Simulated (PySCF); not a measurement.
Frequency calculation, with input and output: WN2

WN2, computed with RKS-based PBE0, W def2-TZVP with ECP60, N def2-TZVP; non-relativistic Hamiltonian with a scalar-relativistic core potential; density fitting (PySCF 2.14.0).

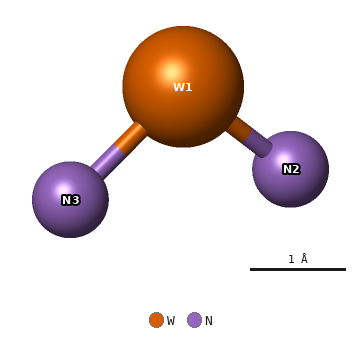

*The structure as given in the input (ball-and-stick view, seen at a tilt; atoms are numbered from 1 in the order of the input). Sticks mark near contacts.*

## Summary

- outcome: converged
- total energy: −176.342982 hartree
- HOMO: −6.01 eV
- LUMO: −4.44 eV
- zero-point energy: 0.005523 hartree
- dipole moment: 5.86 D
- wavenumbers, lowest and highest: 390 and 1085 cm⁻¹
- hardware: 2 threads of Arm Neoverse V1, 24 GiB of memory available, shared host
- wall time: 45 s (CPU time 82 s)
- peak memory: 0.92 GiB

## The input
```python
from pyscf import gto, scf, dft
mol = gto.M(atom='''
W      0.001460    -0.000000    -0.140385
N      1.313473     0.000000     0.903921
N     -1.332652     0.000000     0.940243''',
    basis={'W': 'def2-TZVP', 'N': 'def2-TZVP'},
    ecp={'W': 'def2-TZVP'},
    charge=0, spin=0)
mf = dft.RKS(mol, xc='PBE0')
mf.grids.atom_grid = (75, 302)
aux = {'W': 'def2-universal-JKFIT', 'N': 'def2-universal-JKFIT'}
mf = mf.density_fit(auxbasis=aux)
mf.conv_tol = 1e-09
mf.diis_space = 10
mf.max_cycle = 60
mf.verbose = 4
mf.kernel()
```

The script is an equivalent of the set-up of the self-consistent field. The run itself was carried out by a driver, which started from the orbitals of the step before it where there was one and computed the further properties.

Command:
```bash
OMP_NUM_THREADS=2 python axn.py task.json out
```

## What the program printed
```
init E= -176.342981753752
  HOMO = -0.220958388517197  LUMO = -0.163310956959419  gap/eV = 1.56867
cycle= 1 E= -176.342981753497  delta_E= 2.54e-10  |g|= 3.49e-05  |ddm|= 2.35e-05
  HOMO = -0.220960243806818  LUMO = -0.163310808125486  gap/eV = 1.56872
cycle= 2 E= -176.342981749599  delta_E= 3.9e-09  |g|= 0.000136  |ddm|= 9.05e-05
  HOMO = -0.220959447090969  LUMO = -0.163310909855344  gap/eV = 1.56870
cycle= 3 E= -176.342981753693  delta_E= -4.09e-09  |g|= 1.95e-05  |ddm|= 7.62e-05
  HOMO = -0.220959048181619  LUMO = -0.163311073739434  gap/eV = 1.56868
cycle= 4 E= -176.342981753773  delta_E= -7.98e-11  |g|= 8.95e-07  |ddm|= 1.51e-05
  HOMO = -0.22095903083274  LUMO = -0.163310932734351  gap/eV = 1.56868
Extra cycle  E= -176.34298175377  delta_E= 2.64e-12  |g|= 4.23e-06  |ddm|= 2.71e-06
converged SCF energy = -176.34298175377
```

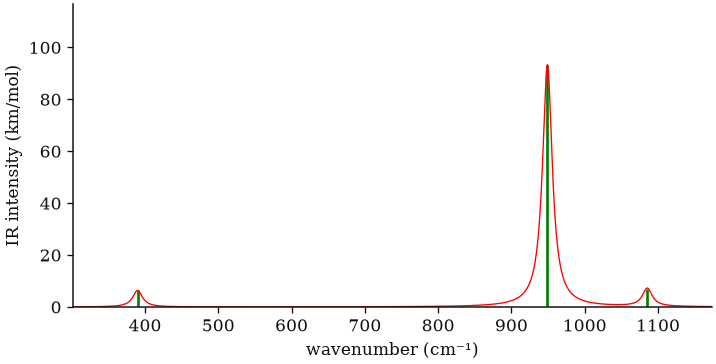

*Harmonic infrared spectrum, unscaled: sticks (degenerate modes added up, dark ones marked on the axis) with a Lorentzian envelope of 16 cm⁻¹ full width, scaled to the tallest stick.*

3 modes from 390 to 1085 cm⁻¹, none imaginary. The strongest line is at 949 cm⁻¹ (93 km/mol). All modes, in cm⁻¹ (km/mol): 390 (6.4), 949 (93), 1085 (7.0).

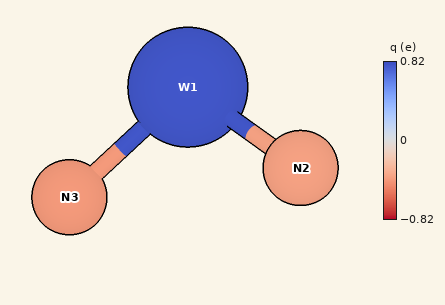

*Mulliken charges, as the colour of each atom (ball-and-stick view, seen at a tilt; atoms are numbered from 1 in the order of the input).*

By element: W +0.78 and N −0.41 to −0.37 e.
